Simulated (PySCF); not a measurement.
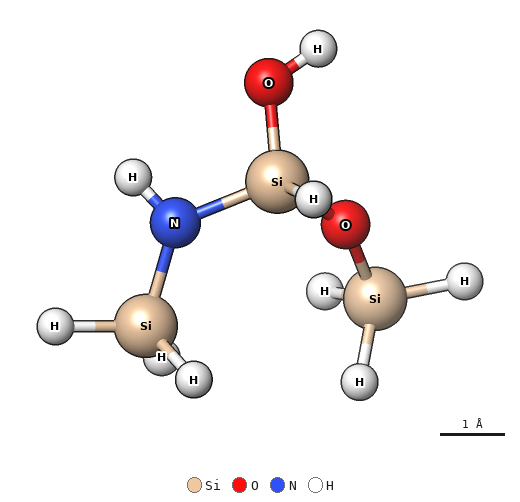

Fig. 1: The starting structure (ball-and-stick view, seen at a tilt). Bond lengths as drawn: H–N 0.98 Å, H–O 0.96 Å, H–Si 1.45 to 1.48 Å, N–Si 1.71 to 1.74 Å and O–Si 1.60 to 1.65 Å.

Si₃NH₉O₂: geometry relaxation (part 1 of 2)

Si₃NH₉O₂, computed with PBE0-D3(BJ)/def2-SVP geometry optimisation, gas phase (PySCF 2.14.0).

Input file
```
{"job": {"xc": "PBE0", "basis": "def2-SVP", "d3": "d3bj", "grid": 2, "kind": "geom", "shake": 0.01}, "charge": 0, "multiplicity": 1}
Si    -0.104485    -1.214348     0.670021
O     -1.380438    -0.363647     0.048863
Si    -2.033191     0.958806    -0.635432
N      1.429766    -0.575141     0.147810
Si     1.913078     1.057783     0.031251
O     -0.151825    -2.707923     0.105579
H     -0.289196    -1.127703     2.110119
H     -1.547206     2.149499     0.102138
H     -3.454275     0.742289    -0.472184
H     -1.601706     1.013645    -2.019416
H      2.002495    -1.277936    -0.222418
H      1.341391     1.757837    -1.110438
H      1.486766     1.760648     1.261325
H      3.356383     0.997478    -0.086327
H     -0.978481    -3.196659     0.083777
```

The first line tells a small driver script what to run in PySCF; the rest is the geometry in Å.

Machine: 1 CPU thread, shared host.

Launched with:
```bash
OMP_NUM_THREADS=1 python <driver script> task.json out
```

Output
```
step   0  E = -1078.22812396  max force = 0.041189
step   1  E = -1078.23892724  max force = 0.004504
step   2  E = -1078.23922868  max force = 0.001390
step   3  E = -1078.23930707  max force = 0.001031
step   4  E = -1078.23940277  max force = 0.001668
step   5  E = -1078.23957571  max force = 0.002934
step   6  E = -1078.23984534  max force = 0.003609
step   7  E = -1078.24010069  max force = 0.003712
step   8  E = -1078.24040971  max force = 0.002094
step   9  E = -1078.24065349  max force = 0.002119
step  10  E = -1078.24082788  max force = 0.002334
step  11  E = -1078.24108184  max force = 0.002136
step  12  E = -1078.24119244  max force = 0.001851
step  13  E = -1078.24122639  max force = 0.000719
step  14  E = -1078.24126029  max force = 0.000596
step  15  E = -1078.24127044  max force = 0.000387
optimisation converged
```

Trajectory as extended XYZ (Å, eV, eV/Å), 16 frames, from step=0 to step=15
```
15
Properties=species:S:1:pos:R:3:forces:R:3 step=0 energy=-29340.08170
Si   -0.1045   -1.2144    0.6700    0.1929   2.0251  -0.0992
O    -1.3804   -0.3636    0.0489    0.7286  -0.8771   0.5126
Si   -2.0332    0.9588   -0.6354    0.3441   0.1770   0.4514
N     1.4298   -0.5751    0.1478   -2.1180   0.1014   0.9706
Si    1.9131    1.0578    0.0312   -0.0335  -0.0562   0.4531
O    -0.1518   -2.7079    0.1056    0.0404  -1.9857  -0.6404
H    -0.2892   -1.1277    2.1101    0.0108  -0.0517   0.6478
H    -1.5472    2.1495    0.1021   -0.0836   0.3546  -0.0009
H    -3.4543    0.7423   -0.4722   -0.9870   0.2579  -0.1374
H    -1.6017    1.0136   -2.0194    0.0472   0.2354  -0.8745
H     2.0025   -1.2779   -0.2224    1.2209  -1.2253  -0.8101
H     1.3414    1.7578   -1.1104   -0.2832   0.4673  -0.6327
H     1.4868    1.7607    1.2613   -0.0555   0.2448   0.2105
H     3.3564    0.9975   -0.0863    0.9136   0.2733  -0.0907
H    -0.9785   -3.1967    0.0838    0.0623   0.0591   0.0398
15
Properties=species:S:1:pos:R:3:forces:R:3 step=1 energy=-29340.37567
Si   -0.1359   -1.2171    0.6732    0.0575  -0.0304   0.0705
O    -1.3858   -0.3396    0.0529   -0.2316   0.1860  -0.0706
Si   -2.0699    0.9978   -0.6553    0.0507  -0.0176   0.0290
N     1.3767   -0.6064    0.1274    0.1376  -0.0560   0.0329
Si    1.9428    1.0324    0.0499   -0.0762   0.2296  -0.0165
O    -0.1570   -2.7770    0.1274    0.0817   0.0205  -0.1024
H    -0.2889   -1.1790    2.1515   -0.0267   0.0555  -0.0313
H    -1.6238    2.2388    0.0526    0.0145  -0.0562  -0.0234
H    -3.5582    0.9129   -0.5750    0.0350  -0.0827   0.0636
H    -1.6950    1.0945   -2.0975    0.0595  -0.0318   0.0235
H     1.9657   -1.3063   -0.3163   -0.0263  -0.0344  -0.0300
H     1.3934    1.7875   -1.1243    0.0036  -0.0061   0.0061
H     1.5085    1.7697    1.2785    0.0003  -0.0490  -0.0222
H     3.4306    1.0631   -0.0574    0.0190  -0.0777   0.0271
H    -0.9827   -3.2604    0.1849   -0.0985  -0.0498   0.0436
15
Properties=species:S:1:pos:R:3:forces:R:3 step=2 energy=-29340.38387
Si   -0.1310   -1.2126    0.6666    0.0510  -0.0365   0.0102
O    -1.3840   -0.3328    0.0528   -0.0715   0.0340   0.0213
Si   -2.0619    0.9985   -0.6594    0.0009  -0.0346  -0.0189
N     1.3853   -0.6100    0.1165    0.0142  -0.0310   0.0381
Si    1.9314    1.0386    0.0546    0.0287   0.0675  -0.0220
O    -0.1683   -2.7729    0.1199    0.0037  -0.0125  -0.0606
H    -0.2823   -1.1591    2.1431   -0.0106   0.0230   0.0000
H    -1.5919    2.2399    0.0257    0.0068   0.0090  -0.0107
H    -3.5456    0.9033   -0.5408    0.0036  -0.0086   0.0139
H    -1.6968    1.0630   -2.1054    0.0176   0.0091   0.0022
H     1.9717   -1.3082   -0.3341   -0.0322   0.0109  -0.0231
H     1.3860    1.8037   -1.1142    0.0031  -0.0088   0.0057
H     1.4854    1.7498    1.2914   -0.0160  -0.0138  -0.0013
H     3.4212    1.0601   -0.0378    0.0048  -0.0130   0.0118
H    -0.9986   -3.2504    0.1935   -0.0041   0.0053   0.0335
15
Properties=species:S:1:pos:R:3:forces:R:3 step=3 energy=-29340.38601
Si   -0.1313   -1.2095    0.6622    0.0297   0.0111  -0.0044
O    -1.3907   -0.3324    0.0546   -0.0114  -0.0154   0.0530
Si   -2.0699    0.9931   -0.6633    0.0028  -0.0254  -0.0276
N     1.3842   -0.6043    0.1115   -0.0119  -0.0143   0.0245
Si    1.9415    1.0427    0.0607    0.0152  -0.0121   0.0109
O    -0.1724   -2.7686    0.1106   -0.0015  -0.0042  -0.0345
H    -0.2792   -1.1509    2.1388   -0.0081   0.0012   0.0035
H    -1.5835    2.2410   -0.0023    0.0007   0.0147  -0.0034
H    -3.5511    0.9000   -0.5178   -0.0038   0.0132  -0.0063
H    -1.7185    1.0385   -2.1135   -0.0023   0.0124  -0.0042
H     1.9634   -1.3018   -0.3487   -0.0149   0.0034  -0.0368
H     1.4087    1.8193   -1.1053    0.0079  -0.0051  -0.0048
H     1.4883    1.7418    1.3011   -0.0105   0.0056   0.0006
H     3.4327    1.0476   -0.0180   -0.0040   0.0074   0.0049
H    -1.0016   -3.2457    0.2018    0.0121   0.0076   0.0247
15
Properties=species:S:1:pos:R:3:forces:R:3 step=4 energy=-29340.38861
Si   -0.1299   -1.2058    0.6569    0.0003   0.0292  -0.0225
O    -1.3989   -0.3312    0.0616    0.0348  -0.0425   0.0828
Si   -2.0746    0.9862   -0.6718    0.0148   0.0070  -0.0403
N     1.3824   -0.6012    0.0987   -0.0191   0.0243   0.0110
Si    1.9480    1.0455    0.0753    0.0084  -0.0857   0.0302
O    -0.1783   -2.7626    0.0977   -0.0112   0.0019   0.0025
H    -0.2668   -1.1437    2.1345   -0.0081  -0.0164   0.0019
H    -1.5504    2.2446   -0.0604   -0.0062   0.0068   0.0085
H    -3.5518    0.9186   -0.4817   -0.0081   0.0213  -0.0215
H    -1.7548    0.9930   -2.1302   -0.0213   0.0034  -0.0063
H     1.9473   -1.2931   -0.3869   -0.0093   0.0090  -0.0395
H     1.4312    1.8405   -1.0844    0.0130   0.0019  -0.0156
H     1.4791    1.7218    1.3222   -0.0043   0.0144  -0.0010
H     3.4402    1.0392    0.0162   -0.0048   0.0283   0.0008
H    -1.0023   -3.2410    0.2247    0.0211  -0.0029   0.0090
15
Properties=species:S:1:pos:R:3:forces:R:3 step=5 energy=-29340.39332
Si   -0.1320   -1.1969    0.6474   -0.0427   0.0467  -0.0440
O    -1.4208   -0.3277    0.0820    0.0786  -0.0594   0.1127
Si   -2.0875    0.9716   -0.6891    0.0355   0.0479  -0.0609
N     1.3711   -0.5888    0.0709   -0.0149   0.0671  -0.0193
Si    1.9691    1.0483    0.1081   -0.0297  -0.1509   0.0472
O    -0.1906   -2.7489    0.0720   -0.0198   0.0190   0.0648
H    -0.2445   -1.1376    2.1270   -0.0037  -0.0357   0.0006
H    -1.4839    2.2441   -0.1880   -0.0106  -0.0050   0.0262
H    -3.5521    0.9731   -0.4125   -0.0132   0.0214  -0.0346
H    -1.8445    0.8906   -2.1606   -0.0409  -0.0126  -0.0037
H     1.8993   -1.2644   -0.4753    0.0016   0.0061  -0.0399
H     1.4985    1.8858   -1.0403    0.0224   0.0069  -0.0255
H     1.4688    1.6851    1.3631    0.0070   0.0229  -0.0003
H     3.4620    1.0163    0.0929   -0.0019   0.0422   0.0001
H    -0.9922   -3.2399    0.2748    0.0324  -0.0168  -0.0235
15
Properties=species:S:1:pos:R:3:forces:R:3 step=6 energy=-29340.40065
Si   -0.1405   -1.1743    0.6336   -0.0868   0.0290  -0.0637
O    -1.4619   -0.3098    0.1339    0.1140  -0.0660   0.1368
Si   -2.1133    0.9452   -0.7194    0.0579   0.0850  -0.0976
N     1.3413   -0.5582    0.0157   -0.0105   0.1345  -0.0812
Si    2.0109    1.0456    0.1707   -0.0737  -0.1856   0.0495
O    -0.2169   -2.7158    0.0270   -0.0242   0.0370   0.1540
H    -0.1991   -1.1331    2.1167    0.0072  -0.0509  -0.0040
H    -1.3705    2.2140   -0.4439   -0.0100  -0.0152   0.0448
H    -3.5348    1.1021   -0.3011   -0.0170   0.0115  -0.0376
H    -2.0331    0.6866   -2.1890   -0.0558  -0.0278   0.0100
H     1.7894   -1.1880   -0.6457    0.0171   0.0003  -0.0178
H     1.6431    1.9630   -0.9528    0.0261   0.0044  -0.0297
H     1.4565    1.6207    1.4324    0.0238   0.0280   0.0040
H     3.5001    0.9557    0.2376    0.0061   0.0497   0.0076
H    -0.9509   -3.2429    0.3570    0.0259  -0.0337  -0.0751
15
Properties=species:S:1:pos:R:3:forces:R:3 step=7 energy=-29340.40760
Si   -0.1510   -1.1442    0.6248   -0.0804  -0.0296  -0.0594
O    -1.4974   -0.2752    0.2052    0.0872  -0.0358   0.1187
Si   -2.1418    0.9135   -0.7455    0.0614   0.0896  -0.1148
N     1.3024   -0.5123   -0.0424   -0.0257   0.1562  -0.1331
Si    2.0566    1.0361    0.2335   -0.0881  -0.1493   0.0418
O    -0.2513   -2.6716   -0.0173   -0.0033   0.0471   0.1909
H    -0.1436   -1.1372    2.1090    0.0183  -0.0472  -0.0071
H    -1.2749    2.1331   -0.7270   -0.0062  -0.0147   0.0447
H    -3.4904    1.2587   -0.2144   -0.0140  -0.0027  -0.0216
H    -2.2542    0.4620   -2.1659   -0.0433  -0.0292   0.0227
H     1.6594   -1.0751   -0.8118    0.0416  -0.0119   0.0179
H     1.8093    2.0271   -0.8596    0.0092  -0.0048  -0.0282
H     1.4574    1.5677    1.4938    0.0360   0.0252   0.0085
H     3.5344    0.8739    0.3807    0.0088   0.0360   0.0167
H    -0.8944   -3.2458    0.4094   -0.0014  -0.0288  -0.0977
15
Properties=species:S:1:pos:R:3:forces:R:3 step=8 energy=-29340.41601
Si   -0.1532   -1.1483    0.6306   -0.0229  -0.0769  -0.0469
O    -1.4947   -0.2675    0.2291   -0.0214   0.0135   0.0859
Si   -2.1198    0.9145   -0.7472    0.0436   0.0408  -0.0657
N     1.2875   -0.5071   -0.0575   -0.0385   0.0755  -0.0939
Si    2.0377    1.0361    0.2384   -0.0218  -0.0253   0.0034
O    -0.2598   -2.6743   -0.0111    0.0307   0.0554   0.1077
H    -0.1232   -1.1562    2.1142    0.0105  -0.0182  -0.0042
H    -1.2165    2.1068   -0.7673   -0.0057  -0.0150   0.0184
H    -3.4520    1.3162   -0.2136   -0.0004  -0.0097   0.0025
H    -2.2781    0.4218   -2.1490   -0.0082  -0.0166   0.0114
H     1.6398   -1.0585   -0.8375    0.0330  -0.0097   0.0342
H     1.8025    2.0267   -0.8588    0.0054  -0.0048  -0.0108
H     1.4321    1.5706    1.4949    0.0128  -0.0026  -0.0021
H     3.5158    0.8909    0.4030    0.0055   0.0027   0.0167
H    -0.8977   -3.2610    0.4043   -0.0227  -0.0090  -0.0567
15
Properties=species:S:1:pos:R:3:forces:R:3 step=9 energy=-29340.42264
Si   -0.1602   -1.1495    0.6396    0.0644  -0.0539  -0.0172
O    -1.5006   -0.2563    0.2709   -0.1090   0.0420   0.0579
Si   -2.1003    0.9108   -0.7431    0.0088  -0.0185  -0.0077
N     1.2623   -0.4907   -0.0746   -0.0566  -0.0125  -0.0650
Si    2.0251    1.0391    0.2387    0.0352   0.0820  -0.0016
O    -0.2693   -2.6686   -0.0112    0.0552   0.0155  -0.0017
H    -0.0995   -1.1824    2.1214    0.0006   0.0113   0.0022
H    -1.1521    2.0637   -0.8179    0.0014   0.0003  -0.0149
H    -3.4079    1.3840   -0.2064    0.0101  -0.0085   0.0208
H    -2.3159    0.3613   -2.1152    0.0259   0.0016  -0.0075
H     1.6138   -1.0353   -0.8594    0.0201  -0.0266   0.0354
H     1.8328    2.0240   -0.8732   -0.0013  -0.0108   0.0069
H     1.4024    1.5903    1.4793   -0.0127  -0.0108  -0.0050
H     3.4983    0.8913    0.4466    0.0003  -0.0248   0.0083
H    -0.9084   -3.2710    0.3769   -0.0427   0.0139  -0.0109
```

The PBE0-D3(BJ)/def2-SVP geometry optimisation behind this (15 atoms in its input) took 2.6 min on one thread of Intel Xeon 6975P-C, with a peak memory of 0.8 GiB. The machine was shared with other jobs, which can slow a run.
